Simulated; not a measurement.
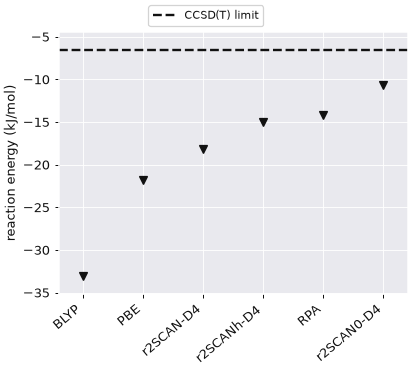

Electronic reaction energy of HfH₂O₂BrCl ([OH][Hf]([OH])([Cl])[Br]) + HF (F) → HfH₂O₂ClF ([OH][Hf]([OH])([F])[Cl]) + HBr (Br) (SMILES in brackets) at several levels (functionals in def2-TZVPP unless a basis is named), isolated molecules at PBE0-D4 triple-zeta geometries, minima by their frequencies, no zero-point or thermal terms. The line is frozen-core CCSD(T) at the basis limit (MP2 extrapolated from triple and quadruple zeta, plus CCSD(T) less MP2 in a smaller set). RPA holds a correlation term that converges slowly with the basis, so part of the distance to the limit is basis error. No dispersion term is added to BLYP and PBE. Core potentials past Kr.

**What do zero-point energy and temperature add?**

Zero-point change −6.2 kJ/mol; at 298.15 K and 1 bar the CCSD(T) limit plus thermal terms gives an enthalpy of reaction of −13.9 and a free energy of −14.9 kJ/mol (harmonic PBE0-D4 modes, ideal gas).

**Which level comes closest to the line (CCSD(T) limit), and which misses most?**

Closest r2SCAN0-D4 (−10.6 kJ/mol), against −6.5 kJ/mol; farthest BLYP (−33.1 kJ/mol).

Caveats: no scalar relativity up to krypton; outer-core shells are correlated without core-valence functions, which makes the correlated values less sure; spin-orbit coupling is left out, and with Hf it can shift these values.
